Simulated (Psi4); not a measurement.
**BeN2H4 (Be(NH2)2) at 3 levels**

We compute a comparison of 3 runs (HF/STO-3G, B3LYP/6-31G*, B97-3/pcSseg-2) of BeN2H4 (Be(NH2)2). 

The calculation is run with Psi4 1.11.

3 further runs of the same task are left out: 3 set aside as unsound or not needed.

## (1) Starting point

BeN2H4: 7 atoms, total charge 0, spin state singlet. As SMILES, `[NH2][Be][NH2]`. The shape comes from GFN2-xTB, which is rough for such elements, and wasn't checked as a minimum.

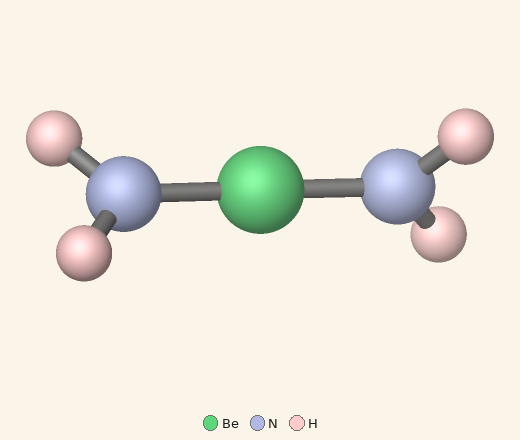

The structure, seen from a chosen angle (beryllium green, nitrogen light blue, hydrogen pink).

## (2) The energy at HF/STO-3G (run 1)

job.json reads:

```json
{
  "schema_name": "qcschema_input",
  "schema_version": 1,
  "molecule": {
    "schema_name": "qcschema_molecule",
    "schema_version": 2,
    "symbols": ["Be", "N", "H", "H", "N", "H", "H"],
    "geometry": [0.01836814, -0.00548021, 1.89e-05, 0.00548021, -0.02789236, 2.86514606, 0.13082574, 1.4779359, 4.01774671, -0.14592465, -1.54600384, 3.99786679, 0.0048377, 0.02549241, -2.86493819, 1.5055826, -0.09259658, -4.02477649, -1.51916973, 0.16856357, -3.99106378],
    "molecular_charge": 0,
    "molecular_multiplicity": 1,
    "fix_symmetry": "c1",
    "fix_com": true,
    "fix_orientation": true
  },
  "driver": "energy",
  "model": {
    "method": "hf",
    "basis": "STO-3G"
  },
  "keywords": {
    "puream": true,
    "e_convergence": 1e-09,
    "d_convergence": 1e-08,
    "scf_type": "pk",
    "scf_properties": ["QUADRUPOLE", "LOWDIN_CHARGES", "MAYER_INDICES"]
  }
}
```

Command:

```sh
psi4 --qcschema job.json -n 1 --memory 1600MB
```

stdout:

```text
[...]
  Running in c1 symmetry.
[...]
  Nuclear repulsion =   51.681835528629549
[...]
  Multiplicity = 1
[...]
  Nalpha       = 11
  Nbeta        = 11
[...]
    Number of basis functions: 19
[...]
   @RHF iter   1:  -124.26275193461522   -2.01593e+00   1.35426e-02 DIIS/ADIIS
[...]
   @RHF iter   9:  -124.30944675818506   -3.69482e-13   2.82691e-09 DIIS
[...]
    Orbital Energies [Eh]
    ---------------------
    Doubly Occupied:
       1A    -15.263019     2A    -15.262708     3A     -4.444651
       4A     -1.026774     5A     -1.025320     6A     -0.554682
       7A     -0.554614     8A     -0.492510     9A     -0.477867
      10A     -0.307206    11A     -0.306877
[...]
  @RHF Final Energy:  -124.30944675818506
   => Energetics <=
    Nuclear Repulsion Energy =             51.6818355286295485
    One-Electron Energy =                -272.5501080672954686
    Two-Electron Energy =                  96.5588257804808450
    Total Energy =                       -124.3094467581850608
[...]
 Multipole Moments:
 ------------------------------------------------------------------------------------
     Multipole            Electronic (a.u.)      Nuclear  (a.u.)        Total (a.u.)
 ------------------------------------------------------------------------------------
 L = 1.  Multiply by 2.5417464519 to convert [e a0] to [Debye]
 Dipole X            :         -0.1210289            0.1170119           -0.0040170
 Dipole Y            :          0.0312512           -0.0308214            0.0004297
 Dipole Z            :         -0.0014455            0.0013039           -0.0001416
 Magnitude           :                                                    0.0040424
 L = 2.  Multiply by 1.3450342976 to convert [e a0^2] to [Debye ang]
 Quadrupole XX       :        -16.4055336            4.6147886          -11.7907450
 Quadrupole XY       :         -0.0139880            0.0228543            0.0088663
[...]
```

The result, in JSON:

```text
{
 "driver": "energy",
 "model": {
  "method": "hf",
  "basis": "STO-3G"
 },
 "success": true,
 "return_result": -124.30944675818506,
 "properties": {
  "calcinfo_nbasis": 19,
  "calcinfo_nmo": 19,
  "calcinfo_nalpha": 11,
  "calcinfo_nbeta": 11,
  "calcinfo_natom": 7,
  "nuclear_repulsion_energy": 51.68183552862955,
  "return_energy": -124.30944675818506,
  "scf_one_electron_energy": -272.55010806729547,
  "scf_two_electron_energy": 96.55882578048084,
  "scf_dipole_moment": [-0.004016996830520703, 0.00042974794097283553, -0.0001415670967106486],
  "scf_total_energy": -124.30944675818506,
  "scf_iterations": 9
 }
}
```

Wall time 1.4 s (1 thread of INTEL XEON PLATINUM 8581C at 2.10GHz (Emerald Rapids), shared host); peak memory 0.18 GiB.

## (3) The energy at B3LYP/6-31G(d) (spherical functions) (run 2)

job.py reads:

```python
import psi4

psi4.set_memory(1600000000)
psi4.set_num_threads(1)
psi4.set_output_file('psi4.out', False)

molecule = psi4.geometry("""
0 1
Be
N 1 1.516222
H 2 1.005676 1 126.86763
H 2 1.005526 3 106.06673 1 -179.49162
N 1 1.516175 3 159.08211 2 178.48446
H 5 1.005632 1 127.29211 3 91.44969
H 5 1.005608 6 106.04134 1 -179.97462
symmetry c1
""")

options = {'basis': '6-31G*', 'reference': 'rks', 'puream': True, 'e_convergence': 1e-09, 'd_convergence': 1e-08, 'scf_type': 'pk', 'dft_radial_points': 99, 'dft_spherical_points': 590}
psi4.set_options(options)

e, wfn = psi4.energy('b3lyp', return_wfn=True)
psi4.oeprop(wfn, 'DIPOLE', 'QUADRUPOLE', 'WIBERG_LOWDIN_INDICES', title='B3LYP')
print(f'b3lyp energy: {e:.10f} Eh')
```

Command:

```sh
python job.py
```

psi4.out:

```text
[...]
  Running in c1 symmetry.
[...]
  Nuclear repulsion =   51.681838021839468
[...]
  Multiplicity = 1
[...]
  Nalpha       = 11
  Nbeta        = 11
[...]
    Number of basis functions: 50
[...]
   @RKS iter   1:  -126.16049843939325   -1.68324e-01   2.27124e-02 ADIIS/DIIS
[...]
   @RKS iter  10:  -126.72835556190073   -5.11591e-13   2.57751e-09 DIIS
[...]
    Orbital Energies [Eh]
    ---------------------
    Doubly Occupied:
       1A    -14.272460     2A    -14.272448     3A     -3.962944
       4A     -0.804172     5A     -0.803653     6A     -0.448966
       7A     -0.448910     8A     -0.391415     9A     -0.384930
      10A     -0.231587    11A     -0.231417
[...]
  @RKS Final Energy:  -126.72835556190073
   => Energetics <=
    Nuclear Repulsion Energy =             51.6818380218394680
    One-Electron Energy =                -273.6589586028732697
    Two-Electron Energy =                 110.0628969600673486
    DFT Exchange-Correlation Energy =     -14.8141319409342742
    Empirical Dispersion Energy =           0.0000000000000000
    VV10 Nonlocal Energy =                  0.0000000000000000
    Total Energy =                       -126.7283555619007274
[...]
 Multipole Moments:
 ------------------------------------------------------------------------------------
     Multipole            Electronic (a.u.)      Nuclear  (a.u.)        Total (a.u.)
 ------------------------------------------------------------------------------------
 L = 1.  Multiply by 2.5417464519 to convert [e a0] to [Debye]
 Dipole X            :         -0.0291872            0.0343280            0.0051408
 Dipole Y            :          0.0062101           -0.0064683           -0.0002583
 Dipole Z            :         -0.0000293           -0.0001465           -0.0001758
 Magnitude           :                                                    0.0051503
 L = 2.  Multiply by 1.3450342976 to convert [e a0^2] to [Debye ang]
 Quadrupole XX       :        -17.8087221            4.6136120          -13.1951101
 Quadrupole XY       :         -0.0090710            0.0221400            0.0130690
[...]
```

On the terminal:

```text
b3lyp energy: -126.7283555619 Eh
```

Wall time 7.2 s (1 thread of INTEL XEON PLATINUM 8581C at 2.10GHz (Emerald Rapids), shared host); peak memory 0.73 GiB.

## (4) The energy at B97-3/pcSseg-2 (ZORA, density fitting) (run 3)

input.dat reads:

```
memory 1600 mb

molecule {
  Be     0.009720    -0.002900     0.000010
  N      0.002900    -0.014760     1.516170
  H      0.069230     0.782090     2.126100
  H     -0.077220    -0.818110     2.115580
  N      0.002560     0.013490    -1.516060
  H      0.796720    -0.049000    -2.129820
  H     -0.803910     0.089200    -2.111980
  units angstrom
  symmetry c1
}

set globals {
  reference    rks
  scf_type     df
  relativistic zora
}

energy("b97-3/pcSseg-2")
```

Command:

```sh
psi4 -n 1 input.dat output.dat
```

output.dat:

```text
[...]
  Running in c1 symmetry.
[...]
  Nuclear repulsion =   51.681835491176955
[...]
  Multiplicity = 1
[...]
  Nalpha       = 11
  Nbeta        = 11
[...]
    Number of basis functions: 149
[...]
   @DF-RKS iter   1:  -126.21251307063177   -3.30594e-01   8.44201e-03 DIIS/ADIIS
[...]
   @DF-RKS iter   7:  -126.85944439465398   -4.51805e-08   3.69291e-07 DIIS
[...]
    Orbital Energies [Eh]
    ---------------------
    Doubly Occupied:
       1A    -14.387572     2A    -14.387531     3A     -4.026577
       4A     -0.840217     5A     -0.839242     6A     -0.470519
       7A     -0.470469     8A     -0.417450     9A     -0.413411
      10A     -0.260399    11A     -0.260235
[...]
  @DF-RKS Final Energy:  -126.85944439465398
   => Energetics <=
    Nuclear Repulsion Energy =             51.6818354911769546
    One-Electron Energy =                -273.7500691632259873
    Two-Electron Energy =                 108.7675534738639982
    DFT Exchange-Correlation Energy =     -13.5587641964689531
    Empirical Dispersion Energy =           0.0000000000000000
    VV10 Nonlocal Energy =                  0.0000000000000000
    Total Energy =                       -126.8594443946539769
[...]
 Multipole Moments:
 ------------------------------------------------------------------------------------
     Multipole            Electronic (a.u.)      Nuclear  (a.u.)        Total (a.u.)
 ------------------------------------------------------------------------------------
 L = 1.  Multiply by 2.5417464519 to convert [e a0] to [Debye]
 Dipole X            :          0.0309834           -0.0336447           -0.0026613
 Dipole Y            :         -0.0094363            0.0093923           -0.0000440
 Dipole Z            :          0.0000346           -0.0002249           -0.0001903
 Magnitude           :                                                    0.0026685
[...]
```

Wall time 29 s (1 thread of INTEL XEON PLATINUM 8581C at 2.10GHz (Emerald Rapids), shared host); peak memory 0.96 GiB.

## (5) All runs side by side

```
run                                   level         integration grid  integrals  energy (Eh)  dipole moment (D)  HOMO energy (eV)  LUMO energy (eV)  wall time
  1                               HF/STO-3G                        –         pk  -124.309447               0.01             -8.35              9.31      1.4 s
  2      B3LYP/6-31G* (spherical functions)  99 radial × 590 angular         pk  -126.728356               0.01             -6.30              1.34      7.2 s
  3  B97-3/pcSseg-2 (ZORA, density fitting)  75 radial × 302 angular         df  -126.859444               0.01             -7.08              0.23       29 s
```

## (6) Results

| quantity | value |
| --- | --- |
| run 3: total energy | -126.85944 Eh |
| run 3: dipole moment | 0.01 D |
| run 3: HOMO energy | -7.08 eV |
| run 3: LUMO energy | 0.23 eV |
| run 3: HOMO–LUMO gap | 7.31 eV |

In words: The HOMO–LUMO gap runs from 7.31 eV (B97-3/pcSseg-2) to 17.66 eV (HF/STO-3G). The two ends differ in method and basis and Hamiltonian. Totals of different functionals can't be ranked against each other. In run 1 the basis is minimal, so the values are rough. All runs together took 38 s, the longest 29 s.
